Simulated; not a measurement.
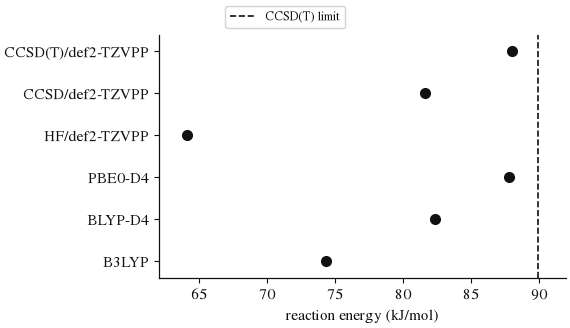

Electronic reaction energy of GaPH₄S (S[PH][GaH2]) + BH₃O (BO) → GaBH₄O (O[BH][GaH2]) + PH₃S (PS) (SMILES in brackets) at several levels (functionals in def2-TZVPP unless a basis is named), isolated molecules at PBE0-D4 triple-zeta geometries, minima by their frequencies, no zero-point or thermal terms. The line is frozen-core CCSD(T) at the basis limit (MP2 extrapolated from triple and quadruple zeta, plus CCSD(T) less MP2 in a smaller set). No dispersion term is added to B3LYP. The distance of CCSD(T)/def2-TZVPP and CCSD/def2-TZVPP to the limit includes basis error.

Q: What range do the values span, the line included?

A: From 64.1 kJ/mol (HF/def2-TZVPP) to 89.9 kJ/mol (CCSD(T) limit).

Q: What do zero-point energy and temperature add?

A: Zero-point change −4.4 kJ/mol; at 298.15 K and 1 bar the CCSD(T) limit plus thermal terms gives an enthalpy of reaction of 86.5 and a free energy of 80.7 kJ/mol (harmonic PBE0-D4 modes, ideal gas).

Known limits of this run: no scalar relativity up to krypton; outer-core shells are correlated without core-valence functions, which makes the correlated values less sure.
